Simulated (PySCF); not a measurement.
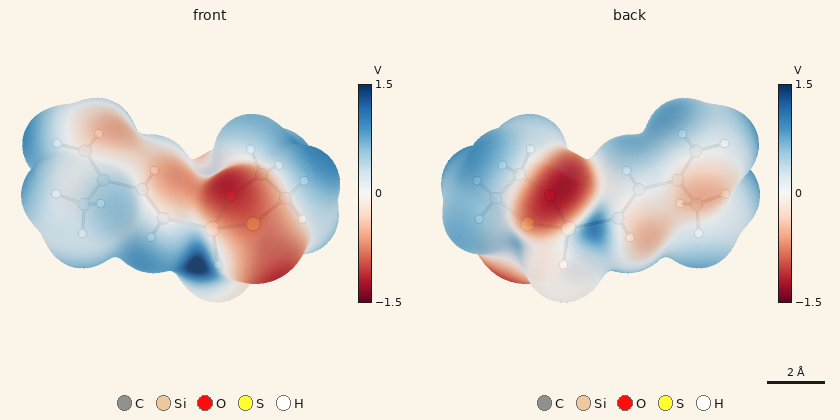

Figure 1: C7H12OSSi. The electrostatic potential painted on the density surface at 0.002 e/bohr³, seen from the front and from behind; the colour scale runs from red (negative) to blue (positive).

Geometry: GFN2-xTB.

Level of theory: PBE0/pcSseg-1, SCF density, gas phase, non-relativistic (PySCF 2.14.0).

```xyz
22

C    -3.5155    0.4132    0.0246
C    -2.5113   -0.4239    0.2907
C    -2.6863   -1.5890    1.2177
C    -1.2100   -0.2145   -0.3240
C    -0.1300   -0.9884   -0.1707
Si    1.5043   -0.6704   -1.0134
O     1.5726    0.7731   -1.7720
C     2.4537    1.7427   -1.2787
C     3.6658    1.0885   -0.6330
S     3.0884   -0.2926    0.4049
H    -4.4922    0.2888    0.4610
H    -3.3933    1.2509   -0.6413
H    -3.6967   -1.6120    1.6176
H    -1.9837   -1.5204    2.0467
H    -2.4983   -2.5236    0.6909
H    -1.1398    0.6573   -0.9625
H    -0.1922   -1.8690    0.4520
H     1.9216   -1.6872   -1.9720
H     1.9263    2.3600   -0.5418
H     2.7610    2.3746   -2.1179
H     4.2119    1.7838   -0.0005
H     4.3335    0.6774   -1.3900
```

### Describe the electrostatic potential map.

The most negative region (about −1.2 V) lies over O7, the most positive (about +1.4 V) over Si6. O7 is a likely acceptor of a hydrogen bond.

Run time: the PBE0/pcSseg-1 NMR shielding run behind this (22 atoms in its input) took 2.2 min of wall time on one thread of Arm Neoverse N1, with a peak memory of 1.1 GiB. The host was shared with other jobs, which can slow a run.
